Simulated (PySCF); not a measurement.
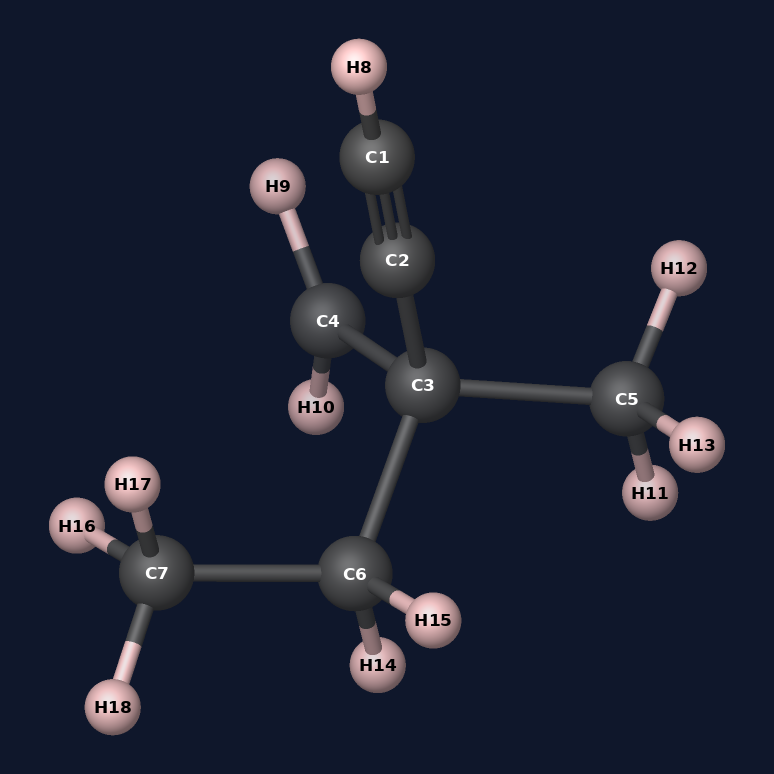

Charge 0, doublet. The geometry was computed by an optimisation with GFN2-xTB. No frequency run is at hand to confirm it as a minimum. Method: UKS B3LYP, pcH-1 on C H, non-relativistic (PySCF 2.14.0). Fermi-contact and spin-dipolar terms alone, no spin-orbit part.

Which nucleus has the largest dipolar (anisotropic) hyperfine coupling?

Answer. 13C at C4: principal values −82.4, −81.9, 164.3 MHz.

List the isotropic and dipolar parts for the nuclei with the largest dipolar parts, one of each equivalent set.

```tsv
atom	isotope	a_iso (MHz)	dipolar part (MHz)
C4	13C	92.1	−82.4, −81.9, 164.3
H10	1H	−63.1	−39.6, −0.4, 40.1
H9	1H	−66.2	−40.0, 0.0, 40.0
C5	13C	72.4	−5.2, −5.1, 10.4
H16	1H	1.8	−6.1, −3.3, 9.4
H12	1H	−2.4	−5.9, −2.2, 8.1
H11	1H	−2.2	−5.1, −2.6, 7.7
C6	13C	32.0	−3.5, −3.1, 6.6
```

Run time: the PySCF run behind this (18 atoms in its input) took 67 s of wall time on one thread of Arm Neoverse V2, with a peak memory of 0.98 GiB. The host was shared with other jobs.
